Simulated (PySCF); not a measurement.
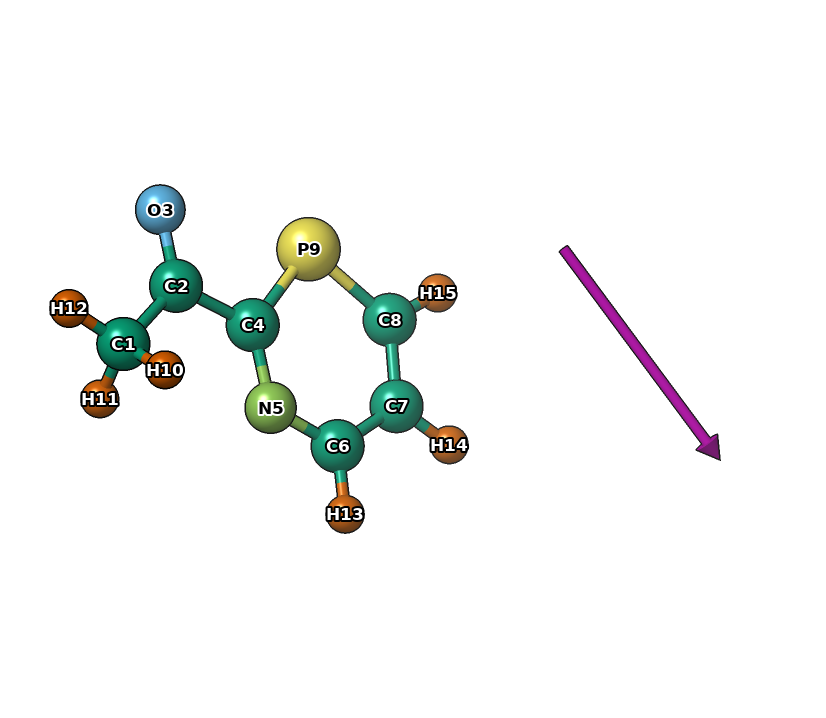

The arrow beside the molecule shows the direction of the dipole moment, from the negative to the positive end (its length means nothing). The geometry was computed by an optimisation with GFN2-xTB. No frequency run is at hand to confirm it as a minimum. Method: ωB97X-D/def2-SVPD, gas phase (PySCF 2.14.0).

How large is the dipole moment?

3.91 D; it points from the side of O3, H12 to the side of H14 (the outermost atoms at the two ends).

The geometry is semi-empirical. Around P such bond lengths and angles can be off by a tenth of an ångström or more and by several degrees, and values that hang on the shape move with them.

Cost: the TDDFT wB97X-D/def2-SVPD run behind this (15 atoms in its input) took 2.6 min of wall time on one thread (processor not recorded).
